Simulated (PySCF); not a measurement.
**Atomic calculation for S⁻**

System: S⁻, configuration 1s2 2s2 2p6 3s2 3p5, multiplicity 2.
Method: unrestricted M06, aug-cc-pV(Q+d)Z plus 1 even-tempered diffuse shell per l, non-relativistic, point nucleus (PySCF).

### Input file
```python
from pyscf import gto, scf, dft, mp, cc
import basis_set_exchange as bse
mol = gto.M(atom="S 0 0 0", charge=-1, spin=1, symmetry="D2h",
            basis=gto.basis.parse(bse.get_basis("aug-cc-pV(Q+d)Z", elements=["S"], fmt="nwchem", augment_diffuse=1)))
mf = dft.UKS(mol, xc="M06")
mf.irrep_nelec = {'Ag': (3, 3), 'B1u': (2, 2), 'B2u': (2, 2), 'B3u': (2, 1)}
mf.kernel()
```

The script is an equivalent of what the driver set up; the driver started from orbitals of its own, so the log can be shorter than this script's would be, and it computed the properties (radii, ⟨L²⟩, response) afterwards. It held the occupations shell by shell, which the script's counts by irreducible representation don't always enforce.

### Log (extracts)
```
damping factor = 0
level_shift factor = 0
DIIS = <class 'pyscf.scf.diis.CDIIS'>
diis_start_cycle = 1
diis_space = 10
diis_damp = 0
SCF conv_tol = 1e-09
SCF conv_tol_grad = None
number electrons alpha = 9  beta = 8
XC functionals = M06
    Y. Zhao and D. G. Truhlar.,  Theor. Chem. Acc. 120, 215 (2008)
    Y. Zhao and D. G. Truhlar.,  Theor. Chem. Acc. 120, 215 (2008)
cycle= 1 E= -398.180689857393  delta_E= -0.00828  |g|= 0.0299  |ddm|=  1.1
cycle= 2 E= -398.18071645111  delta_E= -2.66e-05  |g|= 0.0224  |ddm|= 0.378
cycle= 3 E= -398.181031945876  delta_E= -0.000315  |g|= 0.0101  |ddm|= 0.0969
cycle= 4 E= -398.181101600964  delta_E= -6.97e-05  |g|= 0.000816  |ddm|= 0.0401
cycle= 5 E= -398.181102037987  delta_E= -4.37e-07  |g|= 0.000125  |ddm|= 0.00936
cycle= 6 E= -398.181102063916  delta_E= -2.59e-08  |g|= 2.93e-05  |ddm|= 0.00135
cycle= 7 E= -398.181102064975  delta_E= -1.06e-09  |g|= 3.63e-06  |ddm|= 0.000177
cycle= 8 E= -398.18110206501  delta_E= -3.5e-11  |g|= 1.71e-06  |ddm|= 4.29e-05
converged SCF energy = -398.18110206501  <S^2> = 0.75847888  2S+1 = 2.008461
```

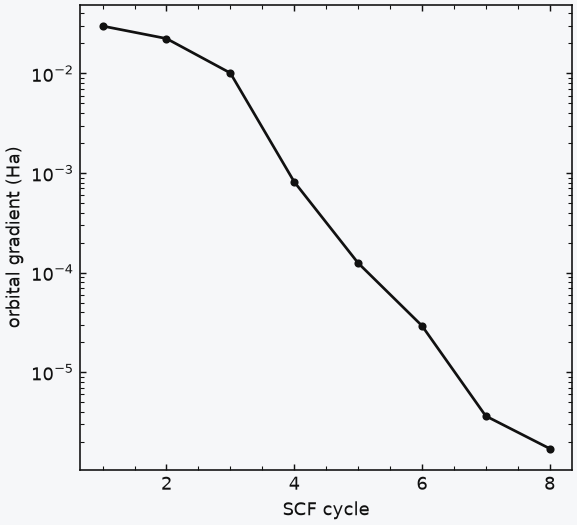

**Figure 1.** Convergence: orbital gradient against the SCF cycle. The residual falls at every step. It goes from 0.030 to 1.7×10⁻⁶ in 8 steps.

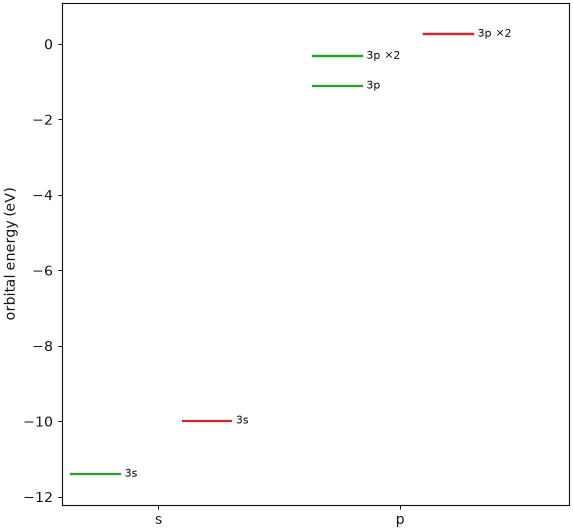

**Figure 2.** Orbital energies of the mean field, from the top down to −11.4 eV, by angular momentum, α spin at the left of each column and β at the right; ×n counts the orbitals under one label. The highest filled orbital is 3p β at 0.262 eV, the lowest empty one p β at 1.85 eV. A filled level above zero isn't a property of the atom (see the remarks).

### Results in brief

| quantity | value |
| --- | --- |
| outcome | converged; a filled orbital lies above zero |
| total energy | −398.181102 hartree |
| kinetic energy | 397.030724 hartree |
| ⟨S²⟩ | 0.758 |
| ⟨L²⟩ | 2.02 |
| SCF iterations | 8 |
| hardware | 1 CPU thread, shared host |
| CPU time | 3.4 s (integrals apart) |

### Remarks

The highest filled orbital (3p, 0.262 eV) lies above zero. That is common for anions, where the functional's self-interaction leaves the outer electrons unbound; only the finite basis holds them, so such levels depend on it.
